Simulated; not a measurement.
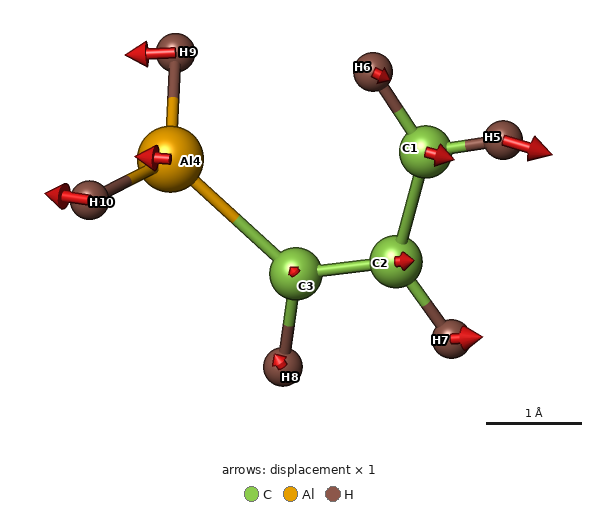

A relaxation of C$_{3}$H$_{6}$Al (charge +1). The starting structure is drawn; red arrows show the displacements, at their true length. The two geometries are superimposed by the best rigid fit.

The picture is a ball-and-stick view, seen at a tilt.



These are results of RKS PBE-D4/def2-SVP, not measurements. (force threshold 0.03 eV/Å; at most 250 steps)

Question: Which element moves most?

Answer: Hydrogen: up to 0.56 Å, against 0.40 Å for aluminium.

Question: What did the optimiser do to the structure, and how much energy did it gain?

Answer: The energy falls by 472.5 kJ/mol in 8 geometry steps. The largest force component goes from 20 to 0.016 eV/Å. The atom that moves furthest after the best rigid fit is H5 (0.56 Å). Largest moves by element: H 0.56 Å, Al 0.40 Å, C 0.33 Å. Near-neighbour distances that change, for instance: C1–Al4 2.867 → 3.581 Å, C2–C3 1.153 → 1.413 Å, C3–Al4 1.809 → 2.014 Å, C1–H5 0.902 → 1.104 Å. Bond angles that change, for instance: C2–C3–Al4 122.4° → 135.4°, C1–C2–H7 131.2° → 118.3°, H5–C1–H6 104.1° → 116.6°.

The run behind this (10 atoms in its input) took 15 s on 2 threads of Intel Xeon at 2.3 GHz. The command was `dft run in.yaml --threads 2 --pin off --events-out ev --progress --plain --max-ram 4352MiB`. The host was shared with other jobs. The program was a development build.
